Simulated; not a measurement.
Single-point calculation, with input and output: TiO (part 1 of 3)

TiO (F-43m, 2 atoms in the cell), computed with DFT, PBE, plane waves, PAW, Ueff = 3 eV on Ti d (unnamed code).

The structure was built on a prototype by a generator; it need not be a known phase. The run did not end well. Figures and captions count atoms from 1; the log counts them from 0 in places.

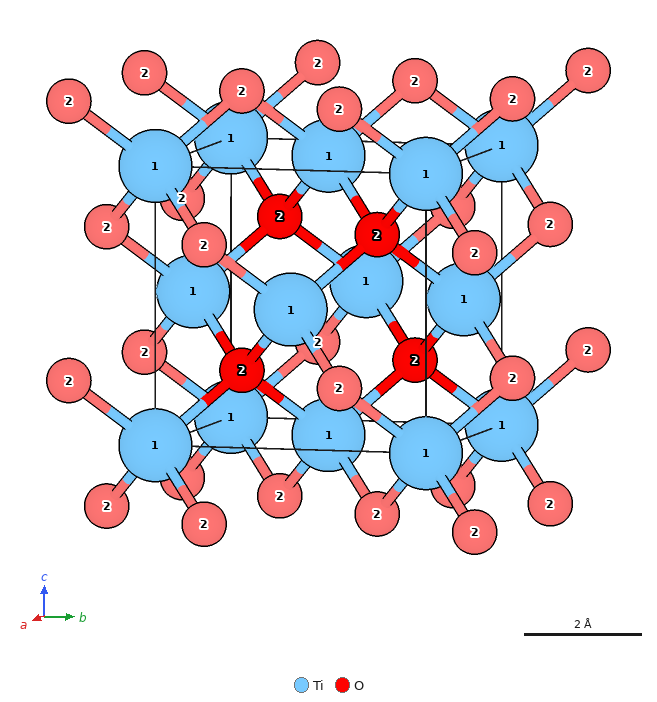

Fig. 1: The input geometry (ball-and-stick view of the cell 4 times as large as that of the calculation, set on its symmetry axes, seen slightly off an axis; neighbours outside the cell are drawn fainter; atoms are numbered from 1 in the order of the input). An atom can appear more than once, as a periodic image.

The input
```yaml
crystal:
  lattice:
    - [0.0, 2.4035694042, 2.4035694042]
    - [2.4035694042, 0.0, 2.4035694042]
    - [2.4035694042, 2.4035694042, 0.0]
  atoms:
    - { symbol: Ti, position: [0.0, 0.0, 0.0], spin: 2.0 }
    - { symbol: O, position: [0.25, 0.25, 0.25] }
basis:
  ecutwfc: 420
  ecutrho_ratio: 4
kpoints:
  mp_grid: { grid: [10, 10, 10] }
hamiltonian:
  xc: pbe
  hubbard: { sites: [{ species: Ti, l: d, u_eff: 3.0 }] }
  pseudopotentials: { kind: paw, source: jth }
scf:
  occupations: { method: gaussian, width: 0.05 }
  mixing: { algorithm: anderson, beta: 0.1, ndim: 8 }
output:
  forces: true
  stress: true
magnetization:
  spin_polarized: true
```

Hardware: 2 threads of Arm Neoverse V1, 24 GiB of memory available, shared host.

Launched with:
```bash
dft run input.yaml --threads 2 --pin off --max-ram 2662MiB --backend cpu --events-out ev --progress --plain --runs-dir out
```

What the program printed
```
Warning: basis.ecutwfc = 420 eV is below the records' recommended 1380 eV, and the density's cutoff is lower with it unless basis.ecutrho_ratio is high enough to keep the records' density cutoff: compare with a run at a higher cutoff
Warning: basis.ecutrho_ratio = 4 (ecutrho = 1680 eV) is below the records' recommended 5520 eV
Warning: [file] the checks of this Ti dataset prove no rule for summing its radial tables, as where they were carried onto another mesh than they were made on, and Gregory's rule is taken, under which a leading mesh point left out moves its sums only by what lay on the interval it spanned. That does not make them correct, and they differ from Quantum ESPRESSO's on this file; a re-export a fraction of a mesh step off can move them. hamiltonian.pseudopotentials.radial_quadrature: simpson_from_first_knot sums it by `pw.x`'s rule; on a PAW file no value gives `pw.x`'s numbers. What more to know: hamiltonian.pseudopotentials.radial_quadrature, in the input reference
Warning: [file] the checks of this O dataset prove no rule for summing its radial tables, as where they were carried onto another mesh than they were made on, and Gregory's rule is taken, under which a leading mesh point left out moves its sums only by what lay on the interval it spanned. That does not make them correct, and they differ from Quantum ESPRESSO's on this file; a re-export a fraction of a mesh step off can move them. hamiltonian.pseudopotentials.radial_quadrature: simpson_from_first_knot sums it by `pw.x`'s rule; on a PAW file no value gives `pw.x`'s numbers. What more to know: hamiltonian.pseudopotentials.radial_quadrature, in the input reference
Ti: projections on atomic orbitals take those of the free atom [Ne] 3s2 3p6 3d2 4s2, of charge +0.00 (hamiltonian.pseudopotentials.projection_atoms); the dataset's partial waves leave at most 1.9e-4 of an orbital's norm unspanned inside its sphere
O: projections on atomic orbitals take those of the free atom [He] 2s2 2p4, of charge +0.00 (hamiltonian.pseudopotentials.projection_atoms); the dataset's partial waves leave at most 4.4e-11 of an orbital's norm unspanned inside its sphere
Engine: dft, aarch64-unknown-linux-gnu
Pseudopotentials: kind: paw
Pseudopotential: Ti, paw, valence charge 12, recommended cutoff 1230 eV (normal), Ti.paw
Pseudopotential: O, paw, valence charge 6, recommended cutoff 1380 eV (normal), O.paw
Functional definition: PBE
  parameter kappa = 0.804
  parameter beta = 0.06672455060314922
  exchange = pbe_x(kappa = kappa, mu = beta*pi^2/3)
  correlation = pbe_c(beta = beta)
Crystal: 2 atoms, lattice volume = 27.772 Å³
Basis set: ecut = 420 eV, 537 PW (Γ), exchange–correlation on 48×48×48 points (8 copies of the dense FFT grid, shifted against one another)
Bands: 14, of which v1, the nominal top of the filled ones, is band 9 counted from 1 (8 counted from 0)
Symmetry: 24 space group operations
Space group: F-43m (ITA 216), of the structure as read, at distance tolerance 3.0e-5 Å
Magnetic group: BNS 216.74 (UNI 1576), of the structure as read, at distance tolerance 3.0e-5 Å
k-points: 47 of 1000 (time reversal used)
Non-local potential: Ti, projectors of the file, l = 0: 2, l = 1: 2, l = 2: 2
Non-local potential: O, projectors of the file, l = 0: 2, l = 1: 2
PAW form: soft (Blöchl's): semilocal exchange-correlation on the pseudo side does not see the compensation charge
PAW one-centre angular grid: Ti, 590 points (default); XC on 64 Gauss nodes
PAW one-centre angular grid: O, 110 points (default); XC on 64 Gauss nodes
Initial density: superposition of atomic densities (chi_scale 0.1, normalization cell, long waves kept (reshape's long-wave potential 0.00 eV rms))
Starting moments: Σ|m| = 2 μB on 1 of 2 sites
Initial wavefunctions: pseudopotential atomic-orbital guess
Functional: x = pbe(κ = 0.804, μ = 0.2195149727645171), c = pbe(β = 0.06672455060314922)
iter 1 solved again at ethr=2.46e-3 eV; its pass at ethr=3.10e-3 eV (dr2=4.44e-1 eV) is discarded
```

Time and hardware: the unnamed-code run behind this (2 atoms in its input) was stopped at its time limit after 58 s of wall time on 2 threads of Arm Neoverse V1. The machine was shared, and the unnamed code was a development build.
